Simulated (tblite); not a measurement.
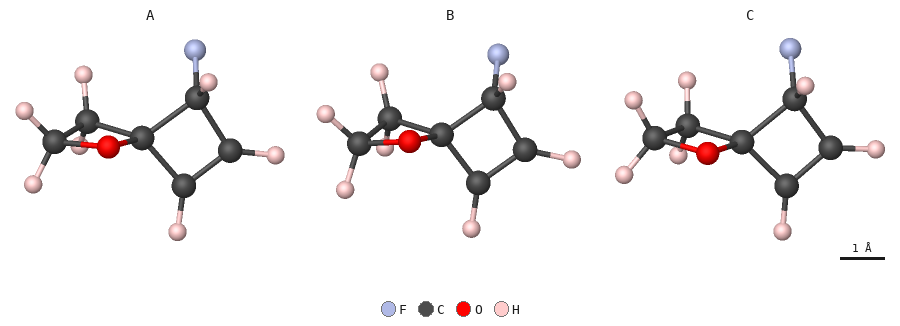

3 geometries from one relaxation of C6H7FO, in shuffled order. Style: ball-and-stick. Shown face on.

Computed with tblite, GFN2-xTB geometry optimisation, gas phase. 

Q: Order the frames from highest to lowest energy.

A: B, A, C. They are steps 0, 24, 71, at +0.818 eV, +0.032 eV relative to the last. The atom that moves furthest after the best rigid fit is an H atom (0.60 Å). By element the largest moves are H 0.60 Å, F 0.34 Å, O 0.28 Å, C 0.21 Å. Some distances before and after: C–C 1.450 → 1.560 Å, C–O 1.373 → 1.433 Å, C–C 1.453 → 1.507 Å, C–C 1.486 → 1.530 Å. Bond angles that change, for instance: F–C–C 109.7° → 116.7°, H–C–H 116.4° → 110.3°, H–C–H 114.8° → 109.9°. Over 71 geometry steps the energy falls by 0.818 eV. The run took 0.62 s on 1 thread of Arm Neoverse N1, on a shared host.
